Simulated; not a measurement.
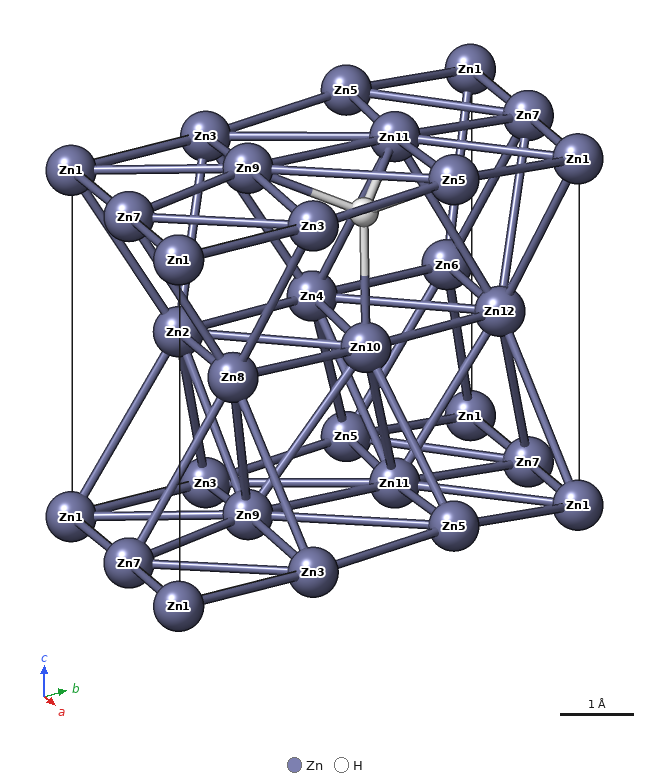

Fig. 1: The structure as given in the input (ball-and-stick view of the cell of the calculation, seen slightly off an axis; atoms are numbered from 1 in the order of the input). An atom can appear more than once, as a periodic image.

## Zn12H: molecular dynamics (part 1 of 3)

Zn12H (defect cell, 13 atoms in the cell), computed with DFT r2SCAN, scalar-relativistic, plane waves, PAW, no spin polarisation.

It belongs to a series of runs on one base structure; here: dynamics from the start. Figures and captions count atoms from 1; the log counts them from 0 in places.

Log
```
Warning: md: disabling space-group detection — thermal motion breaks the input geometry's symmetry, so no spatial operation reduces the k-mesh or symmetrises the density; time reversal is kept, so that k and −k are solved as one point where they differ and the mesh holds both, and exact exchange and, on two spinor components, a DFT+U term hold to it where the run has them: on two components no moment then forms, and a state that bears one, which a typed moment (crystal.atoms[].spin; refused beside efield: under a hybrid functional) reaches, can lie lower, under hf by electronvolts; crystal.symmetry.detect: false (a key that needs symmetry detection or time reversal refuses this as the deck is read) with time_reversal: false beside it drops time reversal too
settings of this run that can trade accuracy for cost: accuracy: low. Do not mix this run's numbers with those of runs without the same settings; the input reference describes each key
band count auto-derived: 89 (N_el = 145.0; filled up to band 73; 87 by the electrons, moments and atoms)
Engine: dft, x86_64-unknown-linux-gnu
Pseudopotentials: kind: paw
Pseudopotential: Zn, paw, valence charge 12, recommended cutoff 500 eV (meta_gga), Zn.paw
Pseudopotential: H, paw, valence charge 1, recommended cutoff 500 eV (meta_gga), H.paw
Functional definition: r2SCAN
  parameter k0 = 0.174
  parameter k1 = 0.065
  parameter a1 = 4.9479
  exchange = r2scan_x(k0 = k0, k1 = k1, a1 = a1)
  correlation = r2scan_c
Crystal: 13 atoms, lattice volume = 181.512 Å³
Basis set: ecut = 500 eV, 4585 PW (Γ), exchange–correlation on 120×180×120 points (27 copies of the dense FFT grid, shifted against one another)
Bands: 89, of which v1, the nominal top of the filled ones, is band 73 counted from 1 (72 counted from 0)
Symmetry: 1 space group operations
k-points: 19 of 36 (time reversal used)
Non-local potential: Zn, projectors of the file, l = 0: 2, l = 1: 2, l = 2: 3, l = 3: 1
Non-local potential: H, projectors of the file, l = 0: 2, l = 1: 1
PAW form: soft (Blöchl's): semilocal exchange-correlation on the pseudo side does not see the compensation charge
PAW frozen core: Zn, regenerated for the run's functional (the file was generated under x = pbe(κ = 0.804, μ = 0.2195149727645171), c = pbe(β = 0.06672455060314922))
PAW one-centre angular grid: Zn, 590 points (default); XC on 261 of its mesh's 2673 points in the sphere
PAW one-centre angular grid: H, 302 points (default); XC on 160 Gauss nodes
Initial density: superposition of atomic densities (neutral atoms: chi_scale 0, normalization atom), corrected by the library's trained network
Initial wavefunctions: pseudopotential atomic-orbital guess
Functional: x = r2scan, c = r2scan; τ floored in thin density (d = 2e-4 eV/Å³)
SCF iter   1: F=-39922.762846 eV  HF=-39923.210639 eV  |F-HF|=4.48e-1  |Δ(HF+E_count)|=         —  Δρ=2.23e-2  dr2=4.60e-1  dr2_τ=1.55e-2  ethr=1.77e-3  ⟨swp⟩=9.0  Hψ=8034  notcnv=0  defer=29
preconditioner: auto → Kerker (q_TF=auto, 2.628 Å⁻¹)  [metal: Δε(μ)=0.061 eV  Ē_g=11.859 eV  σ=0.150 eV  W_gap=0.10  n_scr=46 (ndim 8)  ℏωp=33.2 eV  f_vac=0.000  D(μ)=2.96/eV (n_scr^D=14)]
SCF iter   2: F=-39923.098285 eV  HF=-39923.145555 eV  |F-HF|=4.73e-2  |Δ(HF+E_count)|=   6.51e-2  Δρ=2.23e-3  dr2=1.50e-2  dr2_τ=1.96e-3  ethr=3.17e-4  ⟨swp⟩=2.0  Hψ=3675  notcnv=0  defer=44
SCF iter   3: F=-39923.117532 eV  HF=-39923.132105 eV  |F-HF|=1.46e-2  |Δ(HF+E_count)|=   1.35e-2  Δρ=4.41e-3  dr2=2.68e-2  dr2_τ=4.96e-5  ethr=1.04e-5  ⟨swp⟩=2.0  Hψ=3106  notcnv=0  defer=44
SCF iter   4: F=-39923.124751 eV  HF=-39923.126420 eV  |F-HF|=1.67e-3  |Δ(HF+E_count)|=   5.68e-3  Δρ=1.08e-3  dr2=3.53e-3  dr2_τ=1.40e-5  ethr=1.04e-5  ⟨swp⟩=2.2  Hψ=3024  notcnv=0  defer=44
SCF iter   5: F=-39923.125909 eV  HF=-39923.126478 eV  |F-HF|=5.70e-4  |Δ(HF+E_count)|=   5.83e-5  Δρ=5.69e-4  dr2=8.51e-4  dr2_τ=2.89e-6  ethr=2.43e-6  ⟨swp⟩=2.2  Hψ=3100  notcnv=0  defer=44
SCF iter   6: F=-39923.126293 eV  HF=-39923.126428 eV  |F-HF|=1.35e-4  |Δ(HF+E_count)|=   5.01e-5  Δρ=3.16e-4  dr2=1.80e-4  dr2_τ=1.02e-6  ethr=5.87e-7  ⟨swp⟩=2.0  Hψ=3106  notcnv=0  defer=44
SCF iter   7: F=-39923.126428 eV  HF=-39923.126423 eV  |F-HF|=5.25e-6  |Δ(HF+E_count)|=   5.14e-6  Δρ=6.27e-5  dr2=7.23e-6  dr2_τ=9.71e-8  ethr=1.24e-7  ⟨swp⟩=2.0  Hψ=3109  notcnv=0  defer=44
SCF iter   8: F=-39923.126398 eV  HF=-39923.126397 eV  |F-HF|=5.45e-7  |Δ(HF+E_count)|=   2.59e-5  Δρ=1.86e-5  dr2=7.55e-7  dr2_τ=5.20e-9  ethr=4.98e-9  ⟨swp⟩=2.0  Hψ=3042  notcnv=0  defer=44
SCF iter   9: F=-39923.126398 eV  HF=-39923.126398 eV  |F-HF|=2.93e-7  |Δ(HF+E_count)|=   9.55e-7  Δρ=1.21e-5  dr2=1.84e-7  dr2_τ=1.65e-9  ethr=5.20e-10  ⟨swp⟩=2.0  Hψ=3066  notcnv=0  defer=44
SCF iter  10: F=-39923.126398 eV  HF=-39923.126398 eV  |F-HF|=1.60e-9  |Δ(HF+E_count)|=   5.71e-8  Δρ=4.29e-6  dr2=2.52e-8  dr2_τ=4.10e-10  ethr=1.27e-10  ⟨swp⟩=2.0  Hψ=3033  notcnv=0  defer=44
SCF iter  11: F=-39923.126398 eV  HF=-39923.126398 eV  |F-HF|=2.94e-9  |Δ(HF+E_count)|=   1.60e-8  Δρ=1.64e-6  dr2=4.43e-9  dr2_τ=3.97e-11  ethr=8.97e-12  ⟨swp⟩=5.0  Hψ=6954  notcnv=0
SCF 1 converged in 11 iterations: F = -39923.126398 eV  dr2 = 4.43e-9
  greatest PAW one-centre occupation: 0.981 electrons in one spin orbital (limit 2), on the Zn atom at site 5 (counted from 0), in its partial waves of l = 2
md step     0: t =     0.00 fs  T =   830.8 K  F+E_penalty+E_count = -39923.12639802 eV  E_kin = 1.396008 eV  (11 SCF iters)
Initial density: handed on by an earlier stage of this run
Initial wavefunctions: those handed on with the density
iter 1 solved again at ethr=4.00e-7 eV; its pass at ethr=3.10e-3 eV (dr2=5.81e-4 eV) is discarded
SCF iter   1: F=-39923.124905 eV  HF=-39923.124083 eV  |F-HF|=8.22e-4  |Δ(HF+E_count)|=         —  Δρ=6.42e-4  dr2=5.99e-4  dr2_τ=7.92e-4  ethr=4.00e-7  ⟨swp⟩=2.0  Hψ=7565  notcnv=0
preconditioner: auto → Kerker (q_TF=auto, 2.628 Å⁻¹)  [metal: Δε(μ)=0.025 eV  Ē_g=11.631 eV  σ=0.150 eV  W_gap=0.04  n_scr=46 (ndim 8)  ℏωp=33.2 eV  f_vac=0.000  D(μ)=2.90/eV (n_scr^D=14)]
SCF iter   2: F=-39923.125139 eV  HF=-39923.125158 eV  |F-HF|=1.87e-5  |Δ(HF+E_count)|=   1.08e-3  Δρ=3.96e-4  dr2=2.19e-4  dr2_τ=1.66e-6  ethr=4.00e-7  ⟨swp⟩=2.0  Hψ=3157  notcnv=0
SCF iter   3: F=-39923.125143 eV  HF=-39923.125171 eV  |F-HF|=2.71e-5  |Δ(HF+E_count)|=   1.24e-5  Δρ=1.53e-4  dr2=3.51e-5  dr2_τ=6.98e-7  ethr=1.51e-7  ⟨swp⟩=2.0  Hψ=3145  notcnv=0
SCF iter   4: F=-39923.125151 eV  HF=-39923.125168 eV  |F-HF|=1.67e-5  |Δ(HF+E_count)|=   2.44e-6  Δρ=9.33e-5  dr2=1.28e-5  dr2_τ=2.05e-7  ethr=2.42e-8  ⟨swp⟩=2.0  Hψ=3152  notcnv=0
SCF iter   5: F=-39923.125130 eV  HF=-39923.125130 eV  |F-HF|=6.05e-8  |Δ(HF+E_count)|=   3.80e-5  Δρ=3.42e-5  dr2=2.59e-6  dr2_τ=3.47e-8  ethr=8.82e-9  ⟨swp⟩=2.0  Hψ=3058  notcnv=0
SCF iter   6: F=-39923.125131 eV  HF=-39923.125131 eV  |F-HF|=3.31e-8  |Δ(HF+E_count)|=   9.55e-7  Δρ=6.46e-6  dr2=1.25e-7  dr2_τ=1.01e-9  ethr=1.78e-9  ⟨swp⟩=2.0  Hψ=3079  notcnv=0
SCF iter   7: F=-39923.125131 eV  HF=-39923.125131 eV  |F-HF|=6.42e-8  |Δ(HF+E_count)|=   5.32e-8  Δρ=5.55e-6  dr2=4.21e-8  dr2_τ=3.86e-10  ethr=8.61e-11  ⟨swp⟩=2.0  Hψ=3078  notcnv=0
SCF iter   8: F=-39923.125131 eV  HF=-39923.125131 eV  |F-HF|=5.10e-9  |Δ(HF+E_count)|=   1.45e-8  Δρ=2.04e-6  dr2=9.02e-9  dr2_τ=9.67e-11  ethr=8.97e-12  ⟨swp⟩=3.7  Hψ=8331  notcnv=0
SCF 2 converged in 8 iterations: F = -39923.125131 eV  dr2 = 9.02e-9
md step     1: t =     0.50 fs  T =   882.7 K  F+E_penalty+E_count = -39923.12513102 eV  E_kin = 1.483301 eV  (8 SCF iters)
[... from here on the SCF iterations and repeated set-up lines of each step are left out, up to the last step ...]
md step     2: t =     1.00 fs  T =   855.5 K  F+E_penalty+E_count = -39923.12249151 eV  E_kin = 1.437487 eV  (8 SCF iters)
md step     3: t =     1.50 fs  T =   859.6 K  F+E_penalty+E_count = -39923.11891026 eV  E_kin = 1.444484 eV  (8 SCF iters)
md step     4: t =     2.00 fs  T =   921.6 K  F+E_penalty+E_count = -39923.11443205 eV  E_kin = 1.548637 eV  (8 SCF iters)
md step     5: t =     2.50 fs  T =   898.9 K  F+E_penalty+E_count = -39923.10946626 eV  E_kin = 1.510574 eV  (5 SCF iters)
md step     6: t =     3.00 fs  T =   876.6 K  F+E_penalty+E_count = -39923.10418800 eV  E_kin = 1.472970 eV  (5 SCF iters)
md step     7: t =     3.50 fs  T =   903.3 K  F+E_penalty+E_count = -39923.09841123 eV  E_kin = 1.517837 eV  (5 SCF iters)
md step     8: t =     4.00 fs  T =   873.8 K  F+E_penalty+E_count = -39923.09268855 eV  E_kin = 1.468364 eV  (5 SCF iters)
md step     9: t =     4.50 fs  T =   910.6 K  F+E_penalty+E_count = -39923.08660579 eV  E_kin = 1.530129 eV  (4 SCF iters)
md step    10: t =     5.00 fs  T =   823.9 K  F+E_penalty+E_count = -39923.08035413 eV  E_kin = 1.384495 eV  (7 SCF iters)
md step    11: t =     5.50 fs  T =   772.2 K  F+E_penalty+E_count = -39923.07388246 eV  E_kin = 1.297663 eV  (5 SCF iters)
md step    12: t =     6.00 fs  T =   812.8 K  F+E_penalty+E_count = -39923.06707207 eV  E_kin = 1.365853 eV  (5 SCF iters)
md step    13: t =     6.50 fs  T =   766.6 K  F+E_penalty+E_count = -39923.06049324 eV  E_kin = 1.288226 eV  (6 SCF iters)
md step    14: t =     7.00 fs  T =   709.7 K  F+E_penalty+E_count = -39923.05418460 eV  E_kin = 1.192611 eV  (5 SCF iters)
md step    15: t =     7.50 fs  T =   703.0 K  F+E_penalty+E_count = -39923.04865725 eV  E_kin = 1.181361 eV  (6 SCF iters)
md step    16: t =     8.00 fs  T =   658.7 K  F+E_penalty+E_count = -39923.04383274 eV  E_kin = 1.106848 eV  (5 SCF iters)
md step    17: t =     8.50 fs  T =   622.0 K  F+E_penalty+E_count = -39923.03892446 eV  E_kin = 1.045114 eV  (5 SCF iters)
md step    18: t =     9.00 fs  T =   646.0 K  F+E_penalty+E_count = -39923.03386783 eV  E_kin = 1.085531 eV  (4 SCF iters)
md step    19: t =     9.50 fs  T =   688.1 K  F+E_penalty+E_count = -39923.02893522 eV  E_kin = 1.156241 eV  (5 SCF iters)
md step    20: t =    10.00 fs  T =   698.8 K  F+E_penalty+E_count = -39923.02419187 eV  E_kin = 1.174242 eV  (7 SCF iters)
md step    21: t =    10.50 fs  T =   692.8 K  F+E_penalty+E_count = -39923.01954683 eV  E_kin = 1.164153 eV  (5 SCF iters)
md step    22: t =    11.00 fs  T =   722.2 K  F+E_penalty+E_count = -39923.01488474 eV  E_kin = 1.213505 eV  (6 SCF iters)
md step    23: t =    11.50 fs  T =   784.1 K  F+E_penalty+E_count = -39923.00953263 eV  E_kin = 1.317553 eV  (5 SCF iters)
md step    24: t =    12.00 fs  T =   794.7 K  F+E_penalty+E_count = -39923.00317406 eV  E_kin = 1.335441 eV  (5 SCF iters)
md step    25: t =    12.50 fs  T =   758.1 K  F+E_penalty+E_count = -39922.99628565 eV  E_kin = 1.273959 eV  (5 SCF iters)
md step    26: t =    13.00 fs  T =   701.6 K  F+E_penalty+E_count = -39922.98868760 eV  E_kin = 1.178911 eV  (5 SCF iters)
md step    27: t =    13.50 fs  T =   672.6 K  F+E_penalty+E_count = -39922.98035965 eV  E_kin = 1.130276 eV  (5 SCF iters)
md step    28: t =    14.00 fs  T =   647.8 K  F+E_penalty+E_count = -39922.97154882 eV  E_kin = 1.088582 eV  (5 SCF iters)
md step    29: t =    14.50 fs  T =   598.9 K  F+E_penalty+E_count = -39922.96236748 eV  E_kin = 1.006361 eV  (5 SCF iters)
md step    30: t =    15.00 fs  T =   626.0 K  F+E_penalty+E_count = -39922.95281648 eV  E_kin = 1.051951 eV  (8 SCF iters)
md step    31: t =    15.50 fs  T =   597.5 K  F+E_penalty+E_count = -39922.94277702 eV  E_kin = 1.004048 eV  (5 SCF iters)
md step    32: t =    16.00 fs  T =   636.4 K  F+E_penalty+E_count = -39922.93221796 eV  E_kin = 1.069424 eV  (5 SCF iters)
md step    33: t =    16.50 fs  T =   640.3 K  F+E_penalty+E_count = -39922.92121201 eV  E_kin = 1.076002 eV  (6 SCF iters)
md step    34: t =    17.00 fs  T =   640.2 K  F+E_penalty+E_count = -39922.90984904 eV  E_kin = 1.075750 eV  (5 SCF iters)
md step    35: t =    17.50 fs  T =   617.4 K  F+E_penalty+E_count = -39922.89831392 eV  E_kin = 1.037390 eV  (5 SCF iters)
md step    36: t =    18.00 fs  T =   588.3 K  F+E_penalty+E_count = -39922.88692988 eV  E_kin = 0.988573 eV  (5 SCF iters)
md step    37: t =    18.50 fs  T =   581.3 K  F+E_penalty+E_count = -39922.87520192 eV  E_kin = 0.976792 eV  (4 SCF iters)
md step    38: t =    19.00 fs  T =   608.1 K  F+E_penalty+E_count = -39922.86235560 eV  E_kin = 1.021845 eV  (6 SCF iters)
md step    39: t =    19.50 fs  T =   642.7 K  F+E_penalty+E_count = -39922.84848376 eV  E_kin = 1.079934 eV  (5 SCF iters)
md step    40: t =    20.00 fs  T =   581.7 K  F+E_penalty+E_count = -39922.83468670 eV  E_kin = 0.977483 eV  (8 SCF iters)
md step    41: t =    20.50 fs  T =   593.3 K  F+E_penalty+E_count = -39922.82163677 eV  E_kin = 0.996892 eV  (6 SCF iters)
md step    42: t =    21.00 fs  T =   533.8 K  F+E_penalty+E_count = -39922.80807235 eV  E_kin = 0.896960 eV  (5 SCF iters)
md step    43: t =    21.50 fs  T =   489.5 K  F+E_penalty+E_count = -39922.79323013 eV  E_kin = 0.822585 eV  (5 SCF iters)
md step    44: t =    22.00 fs  T =   471.0 K  F+E_penalty+E_count = -39922.77858684 eV  E_kin = 0.791408 eV  (5 SCF iters)
md step    45: t =    22.50 fs  T =   481.0 K  F+E_penalty+E_count = -39922.76482627 eV  E_kin = 0.808259 eV  (5 SCF iters)
md step    46: t =    23.00 fs  T =   466.6 K  F+E_penalty+E_count = -39922.75134880 eV  E_kin = 0.784117 eV  (5 SCF iters)
md step    47: t =    23.50 fs  T =   473.3 K  F+E_penalty+E_count = -39922.73798944 eV  E_kin = 0.795408 eV  (5 SCF iters)
md step    48: t =    24.00 fs  T =   481.0 K  F+E_penalty+E_count = -39922.72482656 eV  E_kin = 0.808238 eV  (4 SCF iters)
md step    49: t =    24.50 fs  T =   501.7 K  F+E_penalty+E_count = -39922.71290434 eV  E_kin = 0.843093 eV  (5 SCF iters)
md step    50: t =    25.00 fs  T =   531.0 K  F+E_penalty+E_count = -39922.70227102 eV  E_kin = 0.892241 eV  (6 SCF iters)
md step    51: t =    25.50 fs  T =   518.7 K  F+E_penalty+E_count = -39922.69313846 eV  E_kin = 0.871634 eV  (5 SCF iters)
md step    52: t =    26.00 fs  T =   530.8 K  F+E_penalty+E_count = -39922.68669447 eV  E_kin = 0.891932 eV  (6 SCF iters)
md step    53: t =    26.50 fs  T =   560.4 K  F+E_penalty+E_count = -39922.68303326 eV  E_kin = 0.941643 eV  (5 SCF iters)
md step    54: t =    27.00 fs  T =   559.7 K  F+E_penalty+E_count = -39922.68015263 eV  E_kin = 0.940454 eV  (5 SCF iters)
md step    55: t =    27.50 fs  T =   581.0 K  F+E_penalty+E_count = -39922.67621284 eV  E_kin = 0.976346 eV  (6 SCF iters)
md step    56: t =    28.00 fs  T =   646.0 K  F+E_penalty+E_count = -39922.67106568 eV  E_kin = 1.085446 eV  (5 SCF iters)
md step    57: t =    28.50 fs  T =   667.4 K  F+E_penalty+E_count = -39922.66553844 eV  E_kin = 1.121504 eV  (5 SCF iters)
md step    58: t =    29.00 fs  T =   641.4 K  F+E_penalty+E_count = -39922.65933016 eV  E_kin = 1.077747 eV  (5 SCF iters)
md step    59: t =    29.50 fs  T =   643.2 K  F+E_penalty+E_count = -39922.65189823 eV  E_kin = 1.080798 eV  (4 SCF iters)
md step    60: t =    30.00 fs  T =   639.3 K  F+E_penalty+E_count = -39922.64422857 eV  E_kin = 1.074200 eV  (8 SCF iters)
md step    61: t =    30.50 fs  T =   660.6 K  F+E_penalty+E_count = -39922.63658287 eV  E_kin = 1.110017 eV  (5 SCF iters)
md step    62: t =    31.00 fs  T =   668.1 K  F+E_penalty+E_count = -39922.62803558 eV  E_kin = 1.122689 eV  (5 SCF iters)
md step    63: t =    31.50 fs  T =   630.9 K  F+E_penalty+E_count = -39922.61845860 eV  E_kin = 1.060210 eV  (5 SCF iters)
md step    64: t =    32.00 fs  T =   624.0 K  F+E_penalty+E_count = -39922.60861113 eV  E_kin = 1.048624 eV  (5 SCF iters)
md step    65: t =    32.50 fs  T =   654.3 K  F+E_penalty+E_count = -39922.59914344 eV  E_kin = 1.099538 eV  (6 SCF iters)
md step    66: t =    33.00 fs  T =   652.8 K  F+E_penalty+E_count = -39922.59005340 eV  E_kin = 1.096893 eV  (5 SCF iters)
```

Time and hardware: the r2SCAN dynamics run behind this (13 atoms in its input) took 19 min of wall time on 4 threads of Intel Xeon 6975P-C (Granite Rapids), with a peak memory of 1.2 GiB. The command was `dft run input.yaml --threads 4 --pin off --max-ram 10240MiB --backend cpu --events-out ev --progress --plain --runs-dir out`. The host was shared, so the time is rough. The program was a development build.
